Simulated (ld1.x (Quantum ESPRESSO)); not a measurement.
**An ultrasoft potential for osmium, from input to tests**

Do these settings give a usable potential? It is generated, then checked for transferability, scattering, ghosts and hardness.

Program: ld1.x (Quantum ESPRESSO) 7.5. Reference atom: PBE, scalar-relativistic, spherical and spin-unpolarised. All values are calculated.

## (1) Starting point

Typed settings, in words:

```json
{"element": "osmium (Os, Z = 76)", "type": "ultrasoft", "frozen core": "[Xe] 4f14", "valence charge": "8", "reference configuration": "5d6 6s1 6p0 (charge +1)", "partial waves": "6s (bound): rcut 2.05, rcutus 2.60 bohr; 6s channel at 0.5 Ry: rcut 2.05, rcutus 2.60 bohr; 6p (bound, empty): rcut 2.95, rcutus 3.20 bohr; 6p channel at 0.2 Ry: rcut 2.95, rcutus 3.20 bohr; 5d (bound): rcut 1.85, rcutus 2.55 bohr; 5d channel at 0.55 Ry: rcut 1.85, rcutus 2.55 bohr", "local potential": "all-electron potential smoothed inside 1.95 bohr (lloc = -1)", "core correction": "not asked for", "augmentation charge": "built from norm-conserving waves at rcut, not smoothed further"}
```

An earlier all-electron run gives the scale for the radii.

All-electron outer shells of the reference configuration (PBE, scalar-relativistic, ld1.x):

| shell | level (eV) | outermost node (bohr) | outermost maximum (bohr) |
| --- | --- | --- | --- |
| 4f | -60.01 | – | 0.40 |
| 5p | -58.92 | 0.55 | 1.03 |
| 5d | -14.14 | 0.60 | 1.36 |
| 6s | -13.14 | 1.20 | 2.39 |
| 6p | -7.10 | 1.42 | 3.14 |

## (2) Generation

Contents of Os.in:

```
 &input
   title='Os', zed=76., rel=1, dft='PBE', iswitch=3,
   config='[Xe] 4f14 5d6 6s1 6p0',
   nld=3, rlderiv=3.50, eminld=-3.0, emaxld=5.0, deld=0.02
 /
 &inputp
   pseudotype=3, tm=.true., lloc=-1, rcloc=1.95,
   nlcc=.false.,
   file_pseudopw='Os.UPF', file_wfcaegen='ae.wfc', file_wfcncgen='nc.wfc', file_beta='beta', file_chi='chi', file_wfcusgen='us.wfc'
 /
6
6S  1  0   1.00   0.00  2.05  2.60  0.0
6S  1  0   0.00   0.50  2.05  2.60  0.0
6P  2  1   0.00   0.00  2.95  3.20  0.0
6P  2  1   0.00   0.20  2.95  3.20  0.0
5D  3  2   6.00   0.00  1.85  2.55  0.0
5D  3  2   0.00   0.55  1.85  2.55  0.0
 &test
   configts(1)='5d6 6s1 6p0'
 /
```

On the command line:

```bash
ld1.x < Os.in > Os.out
```

Output in Os.out (without the banner and most projector matrices):

```text
     Program LD1 v.7.5
     --------------------------- All-electron run ----------------------------

     Os
     scalar relativistic calculation

     atomic number is 76.00
     dft =PBE   lsd =0 sic =0 latt =0  beta=0.20 tr2=1.0E-14
     Exchange-correlation= PBE
                           (   1   4   3   4   0   0   0)
     mesh =1275 r(mesh) =  98.91557 a.u. xmin = -7.00 dx = 0.01250
     1 Ry =  13.60569312 eV, c = 137.03599908

     n l     nl                  e(Ry)          e(Ha)          e(eV)
     1 0     1S 1( 2.00)     -5430.7402     -2715.3701    -73888.9840
     2 0     2S 1( 2.00)      -946.2882      -473.1441    -12874.9073
     2 1     2P 1( 6.00)      -823.9496      -411.9748    -11210.4049
     3 0     3S 1( 2.00)      -220.6687      -110.3344     -3002.3509
     3 1     3P 1( 6.00)      -184.7539       -92.3770     -2513.7053
     4 0     4S 1( 2.00)       -47.0356       -23.5178      -639.9514
     4 1     4P 1( 6.00)       -35.2584       -17.6292      -479.7144
     3 2     3D 1(10.00)      -144.6672       -72.3336     -1968.2973
     5 0     5S 1( 2.00)        -7.3205        -3.6602       -99.6004
     5 1     5P 1( 6.00)        -4.3304        -2.1652       -58.9175
     4 2     4D 1(10.00)       -20.6452       -10.3226      -280.8925
     4 3     4F 1(14.00)        -4.4107        -2.2053       -60.0103
     5 2     5D 1( 6.00)        -1.0392        -0.5196       -14.1384
     6 0     6S 1( 1.00)        -0.9659        -0.4829       -13.1411
     6 1     6P 1( 0.00)        -0.5217        -0.2609        -7.0988

     final scf error:  9.2E-15 reached in  27 iterations

     Etot =  -34507.012330 Ry,  -17253.506165 Ha, -469491.820349 eV

     Ekin =   38256.155315 Ry,   19128.077657 Ha,  520501.509279 eV
     Encl =  -85486.876875 Ry,  -42743.438438 Ha,-1163108.212810 eV
     Eh   =   13399.622669 Ry,    6699.811334 Ha,  182311.153996 eV
     Exc  =    -675.913438 Ry,    -337.956719 Ha,   -9196.270814 eV

     normalization and overlap integrals

     s(1S/1S) =  1.000000  <r> =   0.0177  <r2> =    0.0004  r(max) =   0.0110
     s(2S/2S) =  1.000000  <r> =   0.0749  <r2> =    0.0066  r(max) =   0.0636
     s(2P/2P) =  1.000000  <r> =   0.0673  <r2> =    0.0055  r(max) =   0.0520
     s(3S/3S) =  1.000000  <r> =   0.1939  <r2> =    0.0430  r(max) =   0.1794
     s(3P/3P) =  1.000000  <r> =   0.1945  <r2> =    0.0439  r(max) =   0.1772
     s(4S/4S) =  1.000000  <r> =   0.4318  <r2> =    0.2104  r(max) =   0.4042
     s(4P/4P) =  1.000000  <r> =   0.4594  <r2> =    0.2400  r(max) =   0.4250
     s(3D/3D) =  1.000000  <r> =   0.1762  <r2> =    0.0364  r(max) =   0.1450
     s(5S/5S) =  1.000000  <r> =   1.0062  <r2> =    1.1368  r(max) =   0.9110
     s(5P/5P) =  1.000000  <r> =   1.1696  <r2> =    1.5493  r(max) =   1.0323
     s(4D/4D) =  1.000000  <r> =   0.4890  <r2> =    0.2767  r(max) =   0.4357
     s(4F/4F) =  1.000000  <r> =   0.5566  <r2> =    0.3823  r(max) =   0.4042
     s(5D/5D) =  1.000000  <r> =   1.7542  <r2> =    3.6577  r(max) =   1.3590
     s(6S/6S) =  1.000000  <r> =   2.7802  <r2> =    8.7366  r(max) =   2.3852
     s(6P/6P) =  1.000000  <r> =   3.7288  <r2> =   15.8062  r(max) =   3.1401

     ------------------------ End of All-electron run ------------------------

     --------------------- Generating US pseudopotential ---------------------

      Generating local potential from pseudized AE potential:
      Matching radius rcloc =   1.9500

      Local pseudo, rcloc= 1.953 Estimated cut-off energy=     6.37 Ry

      Wfc   6S  rcut= 2.053  Using Troullier-Martins method
      Wfc-us  6S rcutus= 2.571  Estimated cut-off energy=     6.92 Ry

      Wfc   6S  rcut= 2.053  Using Troullier-Martins method
      Wfc-us  6S rcutus= 2.571  Estimated cut-off energy=     9.82 Ry

      Wfc   6P  rcut= 2.987  Using Troullier-Martins method
      Wfc-us  6P rcutus= 3.220  Estimated cut-off energy=     7.26 Ry

      Wfc   6P  rcut= 2.987  Using Troullier-Martins method
      Wfc-us  6P rcutus= 3.220  Estimated cut-off energy=     8.78 Ry

      Wfc   5D  rcut= 1.858  Using Troullier-Martins method
      Wfc-us  5D rcutus= 2.571  Estimated cut-off energy=    17.95 Ry

      Wfc   5D  rcut= 1.858  Using Troullier-Martins method
      Wfc-us  5D rcutus= 2.571  Estimated cut-off energy=    32.34 Ry

     ------------------- End of pseudopotential generation -------------------

     [... the all-electron block is printed once more ...]


     Computing logarithmic derivative in   3.49221
     Computing logarithmic derivative in   3.49221
     Computing the partial wave expansion
     R is outside the sphere for l=    0 j= 0.00
     R is outside the sphere for l=    0 j= 0.00
     R is outside the sphere for l=    1 j= 0.00
     R is outside the sphere for l=    1 j= 0.00
     R is outside the sphere for l=    2 j= 0.00
     R is outside the sphere for l=    2 j= 0.00

     ---------------------- Testing the pseudopotential ----------------------

     Os
     scalar relativistic calculation

     atomic number is 76.00   valence charge is  8.00
     dft =PBE   lsd =0 sic =0 latt =0  beta=0.20 tr2=1.0E-14
     mesh =1275 r(mesh) =  98.91557 xmin = -7.00 dx = 0.01250

     n l     nl             e AE (Ry)        e PS (Ry)    De AE-PS (Ry)
     3 2     5D   1( 6.00)       -1.03916       -1.03916        0.00000
     1 0     6S   1( 1.00)       -0.96585       -0.96585        0.00000
     2 1     6P   1( 0.00)       -0.52175       -0.52175        0.00000

     eps = 3.0E-15  iter = 11

     Etot =  -34507.012330 Ry,  -17253.506165 Ha, -469491.820349 eV
     Etotps =   -29.103225 Ry,     -14.551612 Ha,    -395.969546 eV

     Ekin =      11.576392 Ry,       5.788196 Ha,     157.504838 eV
     Encl =     -69.472614 Ry,     -34.736307 Ha,    -945.223069 eV
     Ehrt =      23.441124 Ry,      11.720562 Ha,     318.932738 eV
     Ecxc =      -5.228911 Ry,      -2.614456 Ha,     -71.142958 eV
     Epseu=      10.580784 Ry,       5.290392 Ha,     143.958906 eV

     ---------------------- End of pseudopotential test ----------------------
```

It took 1.7 s on 1 thread of Neoverse-V1, shared host. (Generation and the later configuration tests together.)

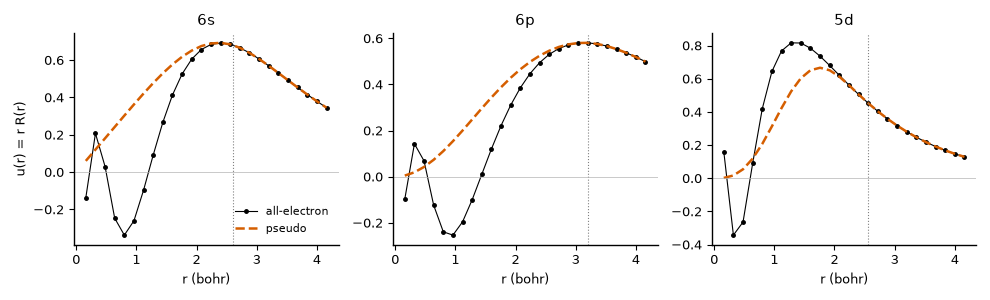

Bound waves of the atom and their pseudo partners (6s, 6p, 5d), with the matching radii dotted. The curves join 26 sampled radii, too few to resolve the innermost nodes.

## (3) Configuration tests

Contents of Os.test.in:

```
 &input
   title='Os', zed=76., rel=1, dft='PBE', iswitch=2,
   config='[Xe] 4f14 5d6 6s1 6p0'
 /
 &test
   file_pseudo='Os.UPF', nconf=8,
   configts(1)='5d6 6s1 6p0',
   configts(2)='5d6 6s2 6p0',
   configts(3)='5d6 6s0 6p0',
   configts(4)='5d5 6s0 6p0',
   configts(5)='5d5 6s2 6p0',
   configts(6)='5d7 6s0 6p0',
   configts(7)='5d7 6s1 6p0',
   configts(8)='5d6 6s1 6p1'
 /
```

On the command line:

```bash
ld1.x < Os.test.in > Os.test.out
```

Os.test.out, the pseudopotential blocks:

```text
     ---------------------- Testing the pseudopotential ----------------------

     Os
     scalar relativistic calculation

     atomic number is 76.00   valence charge is  8.00
     dft =PBE   lsd =0 sic =0 latt =0  beta=0.20 tr2=1.0E-14
     mesh =1275 r(mesh) =  98.91557 xmin = -7.00 dx = 0.01250

     n l     nl             e AE (Ry)        e PS (Ry)    De AE-PS (Ry)
     3 2     5D   1( 6.00)       -1.03916       -1.03916        0.00000
     1 0     6S   1( 1.00)       -0.96585       -0.96585        0.00000
     2 1     6P   1( 0.00)       -0.52175       -0.52175        0.00000

     eps = 3.5E-15  iter = 11

     Etot =  -34507.012330 Ry,  -17253.506165 Ha, -469491.820349 eV
     Etotps =   -29.103225 Ry,     -14.551612 Ha,    -395.969546 eV

     Ekin =      11.576392 Ry,       5.788196 Ha,     157.504838 eV
     Encl =     -69.472614 Ry,     -34.736307 Ha,    -945.223069 eV
     Ehrt =      23.441124 Ry,      11.720562 Ha,     318.932738 eV
     Ecxc =      -5.228911 Ry,      -2.614456 Ha,     -71.142958 eV
     Epseu=      10.580784 Ry,       5.290392 Ha,     143.958906 eV

     ---------------------- End of pseudopotential test ----------------------

     ---------------------- Testing the pseudopotential ----------------------

     Os
     [...]
     n l     nl             e AE (Ry)        e PS (Ry)    De AE-PS (Ry)
     3 2     5D   1( 6.00)       -0.45972       -0.45708       -0.00264
     1 0     6S   1( 2.00)       -0.45176       -0.45204        0.00028
     2 1     6P   1( 0.00)       -0.09329       -0.09377        0.00047

     eps = 3.9E-15  iter = 44

     Etot =  -34507.716204 Ry,  -17253.858102 Ha, -469501.397053 eV
     Etotps =   -29.807529 Ry,     -14.903764 Ha,    -405.552088 eV
     dEtot_ae =      -0.703875 Ry
     dEtot_ps =      -0.704304 Ry,   Delta E=       0.000429 Ry

     [...]
     ---------------------- End of pseudopotential test ----------------------

     ---------------------- Testing the pseudopotential ----------------------

     Os
     [...]
     n l     nl             e AE (Ry)        e PS (Ry)    De AE-PS (Ry)
     3 2     5D   1( 6.00)       -1.68483       -1.69248        0.00765  !
     1 0     6S   1( 0.00)       -1.52855       -1.52747       -0.00108
     2 1     6P   1( 0.00)       -1.01023       -1.00799       -0.00224

     eps = 1.6E-15  iter = 12

     Etot =  -34505.769134 Ry,  -17252.884567 Ha, -469474.905810 eV
     Etotps =   -27.860042 Ry,     -13.930021 Ha,    -379.055187 eV
     dEtot_ae =       1.243196 Ry
     dEtot_ps =       1.243182 Ry,   Delta E=       0.000013 Ry

     [...]
     ---------------------- End of pseudopotential test ----------------------

     ---------------------- Testing the pseudopotential ----------------------

     Os
     [...]
     n l     nl             e AE (Ry)        e PS (Ry)    De AE-PS (Ry)
     3 2     5D   1( 5.00)       -2.57129       -2.60406        0.03276  !
     1 0     6S   1( 0.00)       -2.23706       -2.24148        0.00441
     2 1     6P   1( 0.00)       -1.62213       -1.61721       -0.00492

     eps = 4.8E-15  iter = 56

     Etot =  -34503.648948 Ry,  -17251.824474 Ha, -469446.059215 eV
     Etotps =   -25.715084 Ry,     -12.857542 Ha,    -349.871539 eV
     dEtot_ae =       3.363381 Ry
     dEtot_ps =       3.388141 Ry,   Delta E=      -0.024760 Ry

     [...]
     ---------------------- End of pseudopotential test ----------------------
```

4 tests gave no usable energy difference (5d5 6s2 6p0; 5d7 6s0 6p0; 5d7 6s1 6p0; 5d6 6s1 6p1); the test run stopped with "negative rho".

Energies count from the reference configuration 5d6 6s1 6p0; the error is all-electron less pseudo.

```tsv
valence configuration	charge	ΔE all-electron (eV)	error AE − PS (meV)
5d6 6s2 6p0	0	-9.577	+5.8
5d6 6s0 6p0	+2	16.915	+0.2
5d5 6s0 6p0	+3	45.761	-337
```

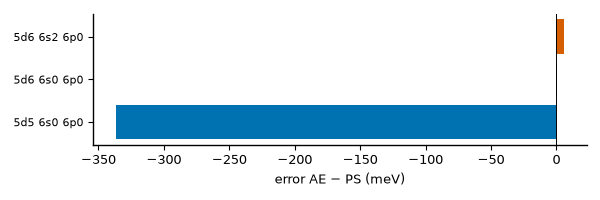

Error of the potential in each test configuration.

## (4) Scattering by logarithmic derivatives

Taken from the files of the generation run. The phase is arctan(r·u′/u) with u = r·R, unwrapped, with energies in Ry. A pole is an energy at which the radial function vanishes at the test radius. The pseudo phase is shifted by a multiple of π to meet the all-electron one at the reference energy. Levels narrower than the energy grid can be missing from the poles. Left out: d, where the overlap operator is not positive , so their phases aren't trusted. The last column is the largest difference on the grid between −1 and +1 Ry.

| channel | radius (bohr) | reference (Ry) | poles AE | poles PS | window around the reference with phases within 0.05 rad (Ry) | largest difference near zero (rad) |
| --- | --- | --- | --- | --- | --- | --- |
| s | 3.49 | -0.97 | -0.41, 4.18 | -2.17, -0.41, 4.27 | above -2.2 | 0.001 |
| p | 3.49 | -0.52 | 0.58 | 0.58, 1.37 | below 1.3 | 0.001 |

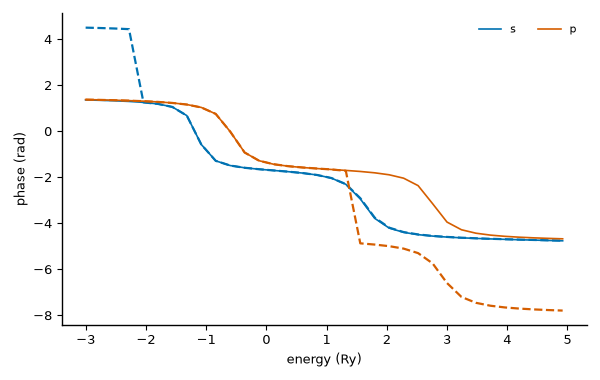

Phases by channel: all-electron solid, pseudo dashed.

## (5) Plane-wave convergence, by spherical Bessel functions

A separate test, outside the generator: the pseudo-atom's Hamiltonian at the reference potential is diagonalised in spherical Bessel functions j_l(qr) that vanish at 20 bohr, with q² up to the cutoff.

No cutoffs are read. The overlap operator is not positive in d (lowest eigenvalue -0.914), so the test is not defined there. Ghost test: ghost state, bound below the all-electron valence or empty levels of the same l: s at -30.0 eV (d not tested).

## (6) Results

| quantity | value |
| --- | --- |
| cutoffs | not determined |
| bound ghosts | s at -30.01 eV |
| largest test error (AE − PS) | -337 meV, for 5d5 6s0 6p0 (4 tests unsolved) |
| largest phase difference near zero energy, channels read | 0.001 rad |
| lowest eigenvalue of the overlap (Bessel basis) | -0.914 (d) |

What this shows: It has a bound ghost (s), a state that the atom doesn't have, and that rules the file out. The overlap operator is not positive definite in d, so a plane-wave run would break down once the basis is large enough. By total energies transferability is poor: the largest error is 337 meV on 45.8 eV, for 5d5 6s0 6p0. That test lies far up in energy; among those under 40 eV, nearer to bonding, the largest error is 5.8 meV. The test run broke off, so later configurations gave nothing; the verdict rests on few tests. No cutoffs are read. Near zero energy the phases of the channels with partial waves that could be evaluated agree within 0.001 rad. The pseudo curves have poles with no partner nearby in the atom's: s at -2.17 Ry, p at 1.37 Ry. At positive energy that is a spurious or a displaced resonance. These are tests on the free atom; a crystal test is still owed.
